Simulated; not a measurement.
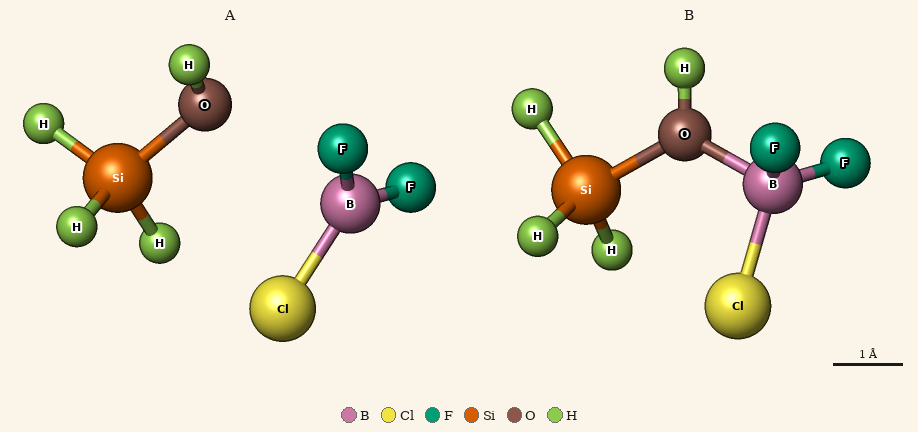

Two geometries of BSiH4OClF2, drawn at one scale. One is the start of a relaxation, the other its converged end. The picture is a ball-and-stick view, seen at a tilt.

Theory: RKS PBE0-D4/def2-SVP. Set-up: no spin polarisation; force threshold 0.03 eV/Å; at most 50 steps.

> Which of the two is the end point?

Structure B is the relaxed one. The run was meant to prepare an end point of a later path (reaction) calculation, from a guessed geometry; whether the relaxed structure still is that end point isn't judged here. An H atom moves most after the best rigid fit: 0.66 Å. By element the largest moves are H 0.66 Å, B 0.63 Å, O 0.58 Å, F 0.50 Å, Si 0.26 Å, Cl 0.20 Å. Among the contacts that change: B–O 2.789 → 1.629 Å, B–Si 3.766 → 3.009 Å, Cl–Si 3.434 → 3.038 Å, B–F 1.304 → 1.347 Å. New bonds form, among them: B–O (2.79 → 1.63 Å). Among the angles between lasting bonds that change: O–Si–H 109.4° → 100.1°, F–B–F 120.9° → 115.2°, Cl–B–F 119.6° → 114.2°. Among other motions, groups turn about O–Si by about 60°. The energy falls by 46.3 kJ/mol in 21 accepted moves (25 points after the start). The largest force component goes from 0.99 to 0.012 eV/Å. The line search rejected the trial steps at points 1, 15, 17, 20 of the run, counted from 0. The forces were under the threshold at step 14 (counted from 0), but the run went on from there. The run took 66 s on 2 threads of Intel(R) Xeon(R) Platinum 8488C (Sapphire Rapids), on a shared host, peak memory 0.28 GiB.

Limits of the set-up: the start holds two separate molecules, 2.8 Å apart at their closest, whose relative position is a soft coordinate.
